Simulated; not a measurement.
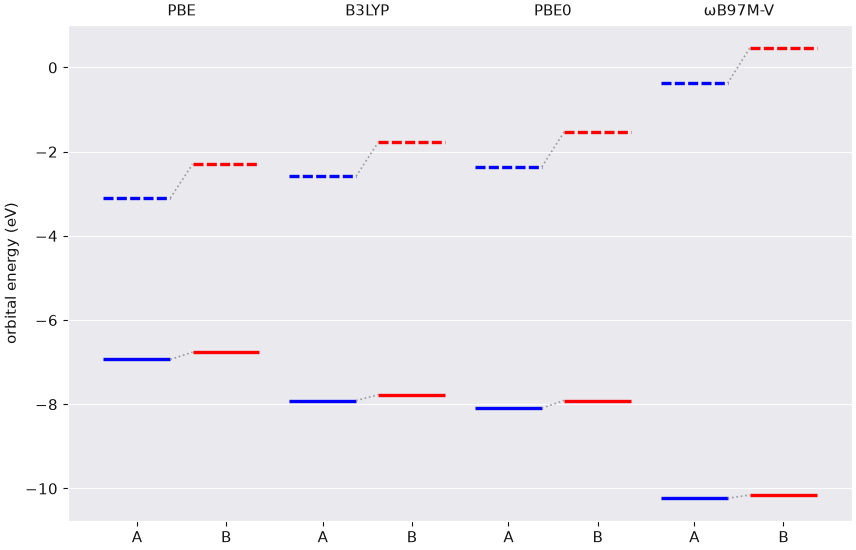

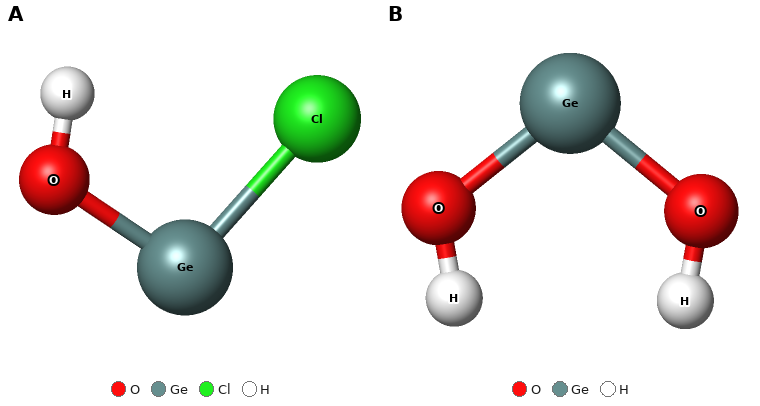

One change: A, GeHOCl (SMILES [OH][Ge][Cl]), becomes B, GeH₂O₂ (SMILES [OH][Ge][OH]). Cl on Ge is replaced by OH. HOMO (solid) and LUMO (dashed) computed in def2-TZVPP at PBE0-D4/def2-TZVP geometries, both minima by their frequencies, gas phase. Empty levels above zero depend strongly on the basis.

What does the change do to HOMO and LUMO?

PBE: the HOMO rises by 0.17 eV, the LUMO rises by 0.81 eV, and the separation goes from 3.83 to 4.47 eV. B3LYP: the HOMO rises by 0.14 eV, the LUMO rises by 0.81 eV, and the separation goes from 5.33 to 6.00 eV. PBE0: the HOMO rises by 0.18 eV, the LUMO rises by 0.83 eV, and the separation goes from 5.73 to 6.38 eV. ωB97M-V: the HOMO rises by 0.08 eV, the LUMO rises by 0.84 eV, and the separation goes from 9.86 to 10.62 eV.

Do the functionals agree on the effect?

They agree on the direction for both levels; the HOMO shift lies between 0.08 and 0.18 eV and the LUMO shift between 0.81 and 0.84 eV, while the separations themselves differ by up to 6.2 eV between functionals.
